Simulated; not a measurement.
# H on Zr(0001): change of the work function, part 2 of 4

Aim: the work function of Zr(0001) at several coverages of H (fcc site), and the dipole that each adsorbate carries.

Plane-wave DFT, PBE, built-in PAW.

So far, work function, upper face (eV): step 2 (the clean slab) 4.17.

## 3. The covered slab, k-mesh 4×4×1, coverage 0.111 ML

System of this step: H/Zr(0001). The cell holds 37 atoms: 36 Zr and 1 H. Its edges and angles: a = 9.690 Å, b = 9.690 Å, c = 26.697 Å, α = 90.0°, β = 90.0°, γ = 60.0°. Vacuum lies along c.

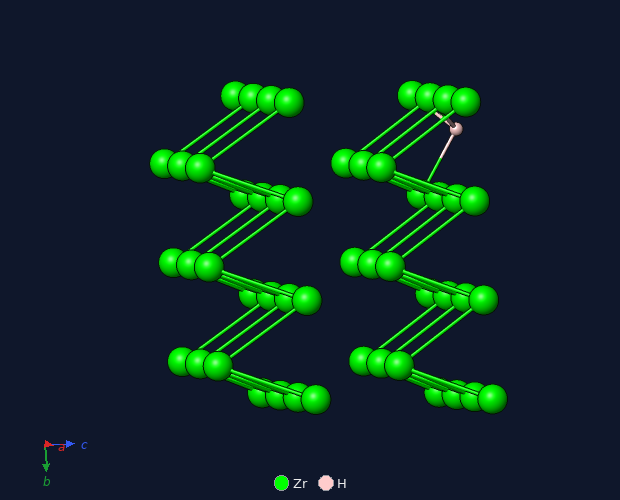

The cell of this step (zirconium green, hydrogen pink). Bonds to atoms that aren't drawn are left out. Some periodic images of atoms are drawn too.

The clean slab as it ended is repeated in the plane and the adsorbate is set on one face; the cell's size fixes the coverage, and the k-mesh shrinks with it to keep the sampling density about even. Adsorbate and upper layers relax, since the dipole depends on the height.

input.yaml reads:

```yaml
crystal:
  lattice:
    - [9.69, 0.0, 0.0]
    - [4.845, 8.3917861626, 0.0]
    - [0.0, 0.0, 26.6967416837]
  atoms:
    - { symbol: Zr, position: [0.2222222222, 0.2222222222, 0.3371197919] }
    - { symbol: Zr, position: [0.0, 0.0, 0.43348717] }
    - { symbol: Zr, position: [0.2222222222, 0.2222222222, 0.533584179] }
    - { symbol: Zr, position: [0.0, 0.0, 0.6249681877] }
    - { symbol: Zr, position: [0.2222222222, 0.5555555556, 0.3371197919] }
    - { symbol: Zr, position: [0.0, 0.3333333333, 0.43348717] }
    - { symbol: Zr, position: [0.2222222222, 0.5555555556, 0.533584179] }
    - { symbol: Zr, position: [0.0, 0.3333333333, 0.6249681877] }
    - { symbol: Zr, position: [0.2222222222, 0.8888888889, 0.3371197919] }
    - { symbol: Zr, position: [0.0, 0.6666666667, 0.43348717] }
    - { symbol: Zr, position: [0.2222222222, 0.8888888889, 0.533584179] }
    - { symbol: Zr, position: [0.0, 0.6666666667, 0.6249681877] }
    - { symbol: Zr, position: [0.5555555556, 0.2222222222, 0.3371197919] }
    - { symbol: Zr, position: [0.3333333333, 0.0, 0.43348717] }
    - { symbol: Zr, position: [0.5555555556, 0.2222222222, 0.533584179] }
    - { symbol: Zr, position: [0.3333333333, 0.0, 0.6249681877] }
    - { symbol: Zr, position: [0.5555555556, 0.5555555556, 0.3371197919] }
    - { symbol: Zr, position: [0.3333333333, 0.3333333333, 0.43348717] }
    - { symbol: Zr, position: [0.5555555556, 0.5555555556, 0.533584179] }
    - { symbol: Zr, position: [0.3333333333, 0.3333333333, 0.6249681877] }
    - { symbol: Zr, position: [0.5555555556, 0.8888888889, 0.3371197919] }
    - { symbol: Zr, position: [0.3333333333, 0.6666666667, 0.43348717] }
    - { symbol: Zr, position: [0.5555555556, 0.8888888889, 0.533584179] }
    - { symbol: Zr, position: [0.3333333333, 0.6666666667, 0.6249681877] }
    - { symbol: Zr, position: [0.8888888889, 0.2222222222, 0.3371197919] }
    - { symbol: Zr, position: [0.6666666667, 0.0, 0.43348717] }
    - { symbol: Zr, position: [0.8888888889, 0.2222222222, 0.533584179] }
    - { symbol: Zr, position: [0.6666666667, 0.0, 0.6249681877] }
    - { symbol: Zr, position: [0.8888888889, 0.5555555556, 0.3371197919] }
    - { symbol: Zr, position: [0.6666666667, 0.3333333333, 0.43348717] }
    - { symbol: Zr, position: [0.8888888889, 0.5555555556, 0.533584179] }
    - { symbol: Zr, position: [0.6666666667, 0.3333333333, 0.6249681877] }
    - { symbol: Zr, position: [0.8888888889, 0.8888888889, 0.3371197919] }
    - { symbol: Zr, position: [0.6666666667, 0.6666666667, 0.43348717] }
    - { symbol: Zr, position: [0.8888888889, 0.8888888889, 0.533584179] }
    - { symbol: Zr, position: [0.6666666667, 0.6666666667, 0.6249681877] }
    - { symbol: H, position: [0.1111111111, 0.1111111111, 0.6628802081] }
kpoints:
  mp_grid: { grid: [4, 4, 1] }
hamiltonian:
  xc: pbe
scf:
  occupations: { method: fermi_dirac, width: 0.1 }
  convergence: { dr2_threshold: 1.0e-08 }
efield:
  axis: 3
  dipole_correction: true
  ramp_position: 0.97
  ramp_width: 0.06
relax:
  f_tol: 0.02
  max_steps: 60
  constraints:
    - { sites: [0, 1, 4, 5, 8, 9, 12, 13, 16, 17, 20, 21, 24, 25, 28, 29, 32, 33] }
output:
  write_potential: true
  write_density: true
  volumetric_format: npy
```

Run with:

```
$ dft run input.yaml --threads 4 --pin off --max-ram 16384MiB --backend cpu --events-out ev --progress --plain --runs-dir out
```

Numbers of over 12 decimals in the logs are rounded to 6 here.

Output:

```text
[...]
Crystal: 37 atoms, lattice volume = 2170.883 Å³
Basis set: ecut = 420 eV, 42437 PW (Γ), exchange–correlation on 144×144×360 points (8 copies of the dense FFT grid, shifted against one another)
Bands: 260, of which v1, the nominal top of the filled ones, is band 217 counted from 1 (216 counted from 0)
Symmetry: 6 space group operations
[...]
k-points: 4 of 16 (time reversal used)
[...]
SCF iter   1: F=—  HF=-150619.245358 eV  |F-HF|=—  |Δ(HF+E_count)|=         —  Δρ=4.72e-3  dr2=4.86e0  ethr=1.77e-3  p=0.028 e·Å  D=2.34e-3 V/Å  ΔV_dip=-0.06 eV  dr2_dipole=5.32e-2  V_vac-E_F(+/−)=4.04/4.11 eV  ⟨swp⟩=10.2  Hψ=4939  notcnv=0
[...]
SCF iter  10: F=-150619.130981 eV  HF=-150619.130981 eV  |F-HF|=3.49e-9  |Δ(HF+E_count)|=   2.70e-8  Δρ=2.07e-7  dr2=3.12e-9  ethr=2.31e-12  p=0.016 e·Å  D=1.34e-3 V/Å  ΔV_dip=-0.04 eV  dr2_dipole=6.57e-12  V_vac-E_F(+/−)=4.14/4.18 eV  ⟨swp⟩=10.5  Hψ=7089  notcnv=0
SCF 1 converged in 10 iterations: F = -150619.130981 eV  dr2 = 3.12e-9
[...]
relax step   1: F+E_penalty+E_count = -150619.13098129 eV  Δ(F+E_penalty+E_count) = +0.000e0 eV  max|allowed force component| = 1.495e-1 eV/Å  Δτ_max = 0.0000 Å  (10 SCF iters, accepted)
[...]
SCF iter   9: F=-150619.130499 eV  HF=-150619.130499 eV  |F-HF|=1.30e-8  |Δ(HF+E_count)|=   7.35e-8  Δρ=3.46e-7  dr2=6.68e-9  ethr=2.31e-12  p=0.011 e·Å  D=9.17e-4 V/Å  ΔV_dip=-0.02 eV  dr2_dipole=8.28e-10  V_vac-E_F(+/−)=4.15/4.18 eV  ⟨swp⟩=13.2  Hψ=9528  notcnv=0
SCF 2 converged in 9 iterations: F = -150619.130499 eV  dr2 = 6.68e-9
relax step   2: F+E_penalty+E_count = -150619.13049908 eV  Δ(F+E_penalty+E_count) = +4.822e-4 eV  max|allowed force component| = 1.493e-1 eV/Å  Δτ_max = 0.1300 Å  (9 SCF iters, rejected (line search))
SCF iter   1: F=—  HF=-150619.157802 eV  |F-HF|=—  |Δ(HF+E_count)|=         —  Δρ=1.11e-3  dr2=1.17e-1  ethr=2.82e-4  p=0.011 e·Å  D=9.17e-4 V/Å  ΔV_dip=-0.02 eV  dr2_dipole=7.63e-5  V_vac-E_F(+/−)=4.16/4.18 eV  ⟨swp⟩=2.2  Hψ=1693  notcnv=0
[...]
SCF iter   9: F=-150619.146315 eV  HF=-150619.146315 eV  |F-HF|=3.64e-9  |Δ(HF+E_count)|=   3.41e-8  Δρ=2.46e-7  dr2=3.47e-9  ethr=2.31e-12  p=0.013 e·Å  D=1.09e-3 V/Å  ΔV_dip=-0.03 eV  dr2_dipole=1.30e-10  V_vac-E_F(+/−)=4.15/4.18 eV  ⟨swp⟩=14.2  Hψ=9411  notcnv=0
SCF 3 converged in 9 iterations: F = -150619.146315 eV  dr2 = 3.47e-9
[...]
relax step   3: F+E_penalty+E_count = -150619.14631509 eV  Δ(F+E_penalty+E_count) = -1.533e-2 eV  max|allowed force component| = 2.169e-2 eV/Å  Δτ_max = 0.0634 Å  (9 SCF iters, accepted)
SCF iter   1: F=—  HF=-150619.147940 eV  |F-HF|=—  |Δ(HF+E_count)|=         —  Δρ=1.98e-4  dr2=4.27e-3  ethr=9.55e-6  p=0.013 e·Å  D=1.09e-3 V/Å  ΔV_dip=-0.03 eV  dr2_dipole=2.57e-4  V_vac-E_F(+/−)=4.15/4.18 eV  ⟨swp⟩=2.0  Hψ=1573  notcnv=0
[...]
SCF iter   7: F=-150619.146830 eV  HF=-150619.146830 eV  |F-HF|=8.93e-9  |Δ(HF+E_count)|=   2.05e-8  Δρ=3.28e-7  dr2=4.62e-9  ethr=2.31e-12  p=0.013 e·Å  D=1.06e-3 V/Å  ΔV_dip=-0.03 eV  dr2_dipole=2.72e-11  V_vac-E_F(+/−)=4.15/4.18 eV  ⟨swp⟩=11.0  Hψ=7860  notcnv=0
SCF 4 converged in 7 iterations: F = -150619.146830 eV  dr2 = 4.62e-9
relax step   4: F+E_penalty+E_count = -150619.14682983 eV  Δ(F+E_penalty+E_count) = -5.147e-4 eV  max|allowed force component| = 9.398e-3 eV/Å  Δτ_max = 0.0129 Å  (7 SCF iters, accepted)
NSCF: frozen V_eff on 4 k-points
[...]
SCF converged after 7 iterations
Free energy (F): -150619.146830 eV
[...]
Internal energy: -150617.178136 eV  (E = F + TS)
E sigma→0 (E₀):  -150618.162483 eV
Entropy (-TS):   -1.968694 eV (-53.208 meV/atom)
Fermi energy:    2.960597 eV
Dipole field:    D = 0.001055 V/Å  (p = 0.012654 e·Å, saw-weighted, corrected)
Work function:   Φ+ = 4.1517 eV   Φ− = 4.1799 eV
[...]
--- Forces (eV/Å), atoms counted from 1 ---
  atom   1  Zr     0.00740969     0.00427798     0.45548696
  atom   2  Zr     0.00341474     0.00197150    -0.42539943
  atom   3  Zr    -0.00026058    -0.00015045     0.00558630
  atom   4  Zr    -0.00039031    -0.00022534    -0.00191733
  atom   5  Zr    -0.00915383     0.00528497     0.45265446
  atom   6  Zr     0.00000000    -0.00394300    -0.42539943
  atom   7  Zr    -0.00007076     0.00004086    -0.00263532
  atom   8  Zr     0.00000000     0.00045069    -0.00191733
  atom   9  Zr    -0.00000000    -0.00855597     0.45548696
  atom  10  Zr     0.01903808    -0.01099164    -0.49146342
  atom  11  Zr     0.00000000     0.00030090     0.00558630
  atom  12  Zr    -0.00121311     0.00070039    -0.00187047
  atom  13  Zr    -0.00000000    -0.01056993     0.45265446
  atom  14  Zr    -0.00341474     0.00197150    -0.42539943
  atom  15  Zr     0.00000000    -0.00008171    -0.00263532
  atom  16  Zr     0.00039031    -0.00022534    -0.00191733
  atom  17  Zr     0.00915383     0.00528497     0.45265446
  atom  18  Zr    -0.00696381    -0.00402056    -0.43513011
  atom  19  Zr     0.00007076     0.00004086    -0.00263532
  atom  20  Zr     0.00813881     0.00469895     0.00187557
  atom  21  Zr    -0.00561773     0.00324340     0.44035075
  atom  22  Zr     0.00000000     0.00804111    -0.43513011
  atom  23  Zr    -0.00326475     0.00188491     0.00358718
  atom  24  Zr     0.00000000    -0.00939789     0.00187557
  atom  25  Zr    -0.00740969     0.00427798     0.45548696
  atom  26  Zr     0.00000000     0.02198329    -0.49146342
  atom  27  Zr     0.00026058    -0.00015045     0.00558630
  atom  28  Zr    -0.00000000    -0.00140078    -0.00187047
  atom  29  Zr    -0.00000000    -0.00648680     0.44035075
  atom  30  Zr     0.00696381    -0.00402056    -0.43513011
  atom  31  Zr    -0.00000000    -0.00376981     0.00358718
  atom  32  Zr    -0.00813881     0.00469895     0.00187557
  atom  33  Zr     0.00561773     0.00324340     0.44035075
  atom  34  Zr    -0.01903808    -0.01099164    -0.49146342
  atom  35  Zr     0.00326475     0.00188491     0.00358718
  atom  36  Zr     0.00121311     0.00070039    -0.00187047
  atom  37  H      0.00000000    -0.00000000    -0.00334005
  max |Σ_I F_I| component: 3.53e-5 eV/Å
--- Band table (eV) ---
  k-point 0: bands = [... 213 lower, 3.0166, 3.0280, 3.0292, 3.0292, 3.0806, 3.0835, 3.1064, 3.1064, ... 39 higher]
  k-point 1: bands = [... 213 lower, 2.8622, 2.9037, 2.9551, 2.9593, 2.9841, 3.0221, 3.0970, 3.1660, ... 39 higher]
  k-point 2: bands = [... 213 lower, 2.8444, 2.8509, 2.9331, 2.9931, 2.9976, 3.0044, 3.0211, 3.0758, ... 39 higher]
  k-point 3: bands = [... 213 lower, 2.8189, 2.8652, 2.9111, 2.9234, 2.9559, 2.9879, 3.0057, 3.0133, ... 39 higher]
--- Relaxed structure (4 steps of the walk, 3 accepted, 0 SCFs on fresh bases) ---
  F+E_penalty+E_count = -150619.14682983 eV   max|allowed force component| = 9.398e-3 eV/Å
  atoms:
    - { symbol: Zr, position: [0.222222, 0.222222, 0.3371197919] }
    - { symbol: Zr, position: [1.1111101403313758e-11, 1.1111101403313757e-11, 0.433487] }
    - { symbol: Zr, position: [0.222023, 0.222023, 0.534223] }
    - { symbol: Zr, position: [0.000361582, 0.000361582, 0.626077] }
    - { symbol: Zr, position: [0.222222, 0.555556, 0.3371197919] }
    - { symbol: Zr, position: [1.1111139786024182e-11, 0.333333, 0.433487] }
    - { symbol: Zr, position: [0.221699, 0.555817, 0.533376] }
    - { symbol: Zr, position: [0.000361582, 0.332610, 0.626077] }
    - { symbol: Zr, position: [0.222222, 0.888889, 0.3371197919] }
    - { symbol: Zr, position: [-2.2222224060897133e-11, 0.666667, 0.433487] }
    - { symbol: Zr, position: [0.222023, 0.889288, 0.534223] }
    - { symbol: Zr, position: [-0.000904068, 0.667119, 0.624640] }
    - { symbol: Zr, position: [0.555556, 0.222222, 0.3371197919] }
    - { symbol: Zr, position: [0.333333, 1.1111101403313757e-11, 0.433487] }
    - { symbol: Zr, position: [0.555817, 0.221699, 0.533376] }
    - { symbol: Zr, position: [0.332610, 0.000361582, 0.626077] }
    - { symbol: Zr, position: [0.555556, 0.555556, 0.3371197919] }
    - { symbol: Zr, position: [0.333333, 0.333333, 0.433487] }
    - { symbol: Zr, position: [0.555817, 0.555817, 0.533376] }
    - { symbol: Zr, position: [0.334221, 0.334221, 0.624951] }
    - { symbol: Zr, position: [0.555556, 0.888889, 0.3371197919] }
    - { symbol: Zr, position: [0.333333, 0.666667, 0.433487] }
    - { symbol: Zr, position: [0.555697, 0.888818, 0.532790] }
    - { symbol: Zr, position: [0.334221, 0.664892, 0.624951] }
    - { symbol: Zr, position: [0.888889, 0.222222, 0.3371197919] }
    - { symbol: Zr, position: [0.666667, -2.222223468803194e-11, 0.433487] }
    - { symbol: Zr, position: [0.889288, 0.222023, 0.534223] }
    - { symbol: Zr, position: [0.667119, -0.000904068, 0.624640] }
    - { symbol: Zr, position: [0.888889, 0.555556, 0.3371197919] }
    - { symbol: Zr, position: [0.666667, 0.333333, 0.433487] }
    - { symbol: Zr, position: [0.888818, 0.555697, 0.532790] }
    - { symbol: Zr, position: [0.664892, 0.334221, 0.624951] }
    - { symbol: Zr, position: [0.888889, 0.888889, 0.3371197919] }
    - { symbol: Zr, position: [0.666667, 0.666667, 0.433487] }
    - { symbol: Zr, position: [0.888818, 0.888818, 0.532790] }
    - { symbol: Zr, position: [0.667119, 0.667119, 0.624640] }
    - { symbol: H, position: [0.111111, 0.111111, 0.665738] }
```

Run time: 8.3 min. Hardware: 4 threads of Arm Neoverse V1, shared host; peak memory 9.1 GiB.

Relaxation path:

```csv
step,energy less that of the first step (eV),largest force component (eV/Å)
1,0.0000,0.1495
2,0.0005,0.1493
3,-0.0153,0.0217
4,-0.0158,0.0094
```

Relaxation step 2 was tried and not accepted.

Forces are held to the 6 operations that the run works with; a distortion that breaks them can't arise in this run.

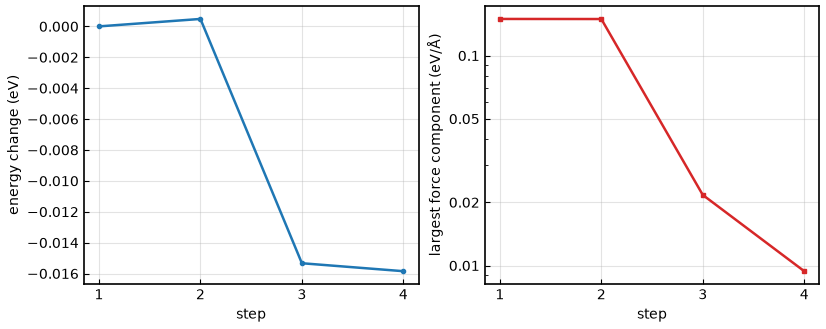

Energy and largest force along the relaxation.

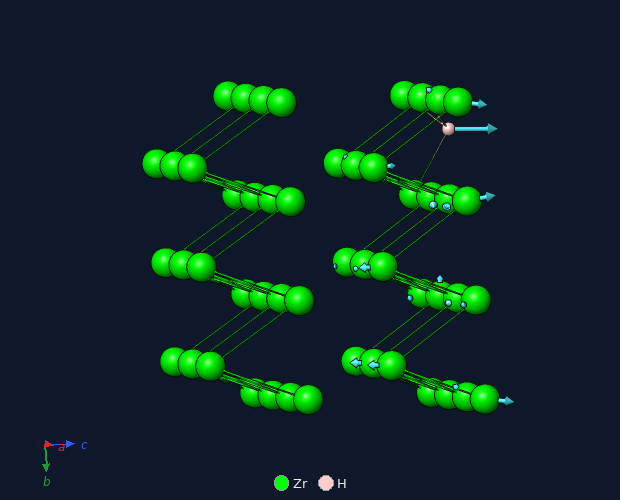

Displacements in the relaxation, exaggerated; the longest in the cell stands for 0.08 Å. Bonds to atoms that aren't drawn are left out. Some periodic images of atoms are drawn too.

The atoms that moved most (Å):

| atom | dx | dy | dz | length |
| --- | --- | --- | --- | --- |
| H37 | 0.000 | 0.000 | 0.076 | 0.076 |
| Zr8 | 0.000 | -0.006 | 0.030 | 0.030 |
| Zr4 | 0.005 | 0.003 | 0.030 | 0.030 |
| Zr16 | -0.005 | 0.003 | 0.030 | 0.030 |
| Zr23 | 0.001 | -0.001 | -0.021 | 0.021 |
| Zr31 | 0.000 | 0.001 | -0.021 | 0.021 |
| Zr35 | -0.001 | -0.001 | -0.021 | 0.021 |
| Zr27 | 0.003 | -0.002 | 0.017 | 0.017 |

Final coordinates:

```cif
data_structure
_symmetry_space_group_name_H-M 'P 1'
_symmetry_Int_Tables_number 1
_cell_length_a 9.6900
_cell_length_b 9.6900
_cell_length_c 26.6967
_cell_angle_alpha 90.000
_cell_angle_beta 90.000
_cell_angle_gamma 60.000
_cell_volume 2170.88
loop_
_atom_site_label
_atom_site_type_symbol
_atom_site_fract_x
_atom_site_fract_y
_atom_site_fract_z
_atom_site_occupancy
Zr1 Zr 0.22222 0.22222 0.33712 1
Zr2 Zr 0.00000 0.00000 0.43349 1
Zr3 Zr 0.22202 0.22202 0.53422 1
Zr4 Zr 0.00036 0.00036 0.62608 1
Zr5 Zr 0.22222 0.55556 0.33712 1
Zr6 Zr 0.00000 0.33333 0.43349 1
Zr7 Zr 0.22170 0.55582 0.53338 1
Zr8 Zr 0.00036 0.33261 0.62608 1
Zr9 Zr 0.22222 0.88889 0.33712 1
Zr10 Zr 0.00000 0.66667 0.43349 1
Zr11 Zr 0.22202 0.88929 0.53422 1
Zr12 Zr 0.99910 0.66712 0.62464 1
Zr13 Zr 0.55556 0.22222 0.33712 1
Zr14 Zr 0.33333 0.00000 0.43349 1
Zr15 Zr 0.55582 0.22170 0.53338 1
Zr16 Zr 0.33261 0.00036 0.62608 1
Zr17 Zr 0.55556 0.55556 0.33712 1
Zr18 Zr 0.33333 0.33333 0.43349 1
Zr19 Zr 0.55582 0.55582 0.53338 1
Zr20 Zr 0.33422 0.33422 0.62495 1
Zr21 Zr 0.55556 0.88889 0.33712 1
Zr22 Zr 0.33333 0.66667 0.43349 1
Zr23 Zr 0.55570 0.88882 0.53279 1
Zr24 Zr 0.33422 0.66489 0.62495 1
Zr25 Zr 0.88889 0.22222 0.33712 1
Zr26 Zr 0.66667 0.00000 0.43349 1
Zr27 Zr 0.88929 0.22202 0.53422 1
Zr28 Zr 0.66712 0.99910 0.62464 1
Zr29 Zr 0.88889 0.55556 0.33712 1
Zr30 Zr 0.66667 0.33333 0.43349 1
Zr31 Zr 0.88882 0.55570 0.53279 1
Zr32 Zr 0.66489 0.33422 0.62495 1
Zr33 Zr 0.88889 0.88889 0.33712 1
Zr34 Zr 0.66667 0.66667 0.43349 1
Zr35 Zr 0.88882 0.88882 0.53279 1
Zr36 Zr 0.66712 0.66712 0.62464 1
H37 H 0.11111 0.11111 0.66574 1
```

This step gave:

| Item | Value |
| --- | --- |
| energy at zero smearing | -150618.1625 eV |
| work function, upper face | 4.152 eV |
| work function, lower face | 4.180 eV |
| dipole along the normal | 0.01265 e·Å |
| step between the vacuum levels | -0.02816 eV |

Running mean over 2.573 Å of the planar mean; the ramp of the sawtooth is left out. Table of electron's electrostatic potential energy less the Fermi level by z:

| z (Å) | electron's electrostatic potential energy less the Fermi level (eV) |
| --- | --- |
| 4 | 4.18 |
| 6 | 3.92 |
| 8 | -5.14 |
| 10 | -8.32 |
| 12 | -8.17 |
| 14 | -8.25 |
| 16 | -8.98 |
| 18 | -2.68 |
| 20 | 4.02 |
| 22 | 4.15 |

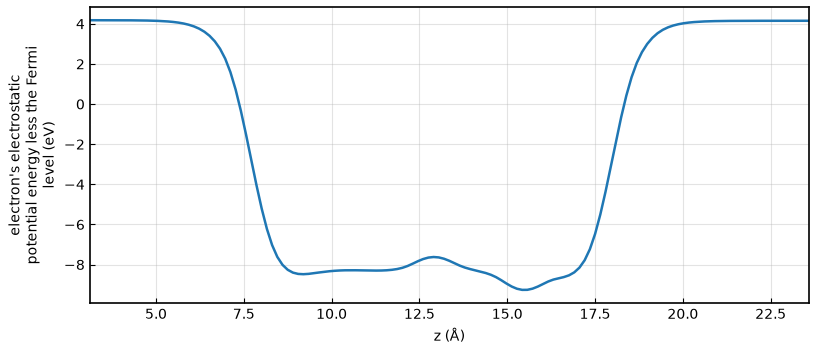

Electron's electrostatic potential energy less the Fermi level, plotted against z.

The relaxation took 4 steps and lowered the energy by 0.016 eV; the largest force on the free atoms ends at 0.0094 eV/Å.

The covered face has 4.15 eV, -0.01 eV against the clean one; the bare back face has moved by +0.00 eV, a measure of how thin the slab is.

[end of part 2 of 4]

[Logs are printed without paths, hosts, clocks, repeated set-up lines and the standing remarks that a program may print on its own settings, such as how far it seeks lower states.]

[Hosts, paths, dates, database ids (printed as entryN), source tags and the programs' standing remarks are cut or masked in the printed files.]

[Maps of the electrostatic potential energy from the program leave out the sawtooth potential of an applied field or a dipole correction, so their vacuum need not be flat; planar profiles and work functions include it.]
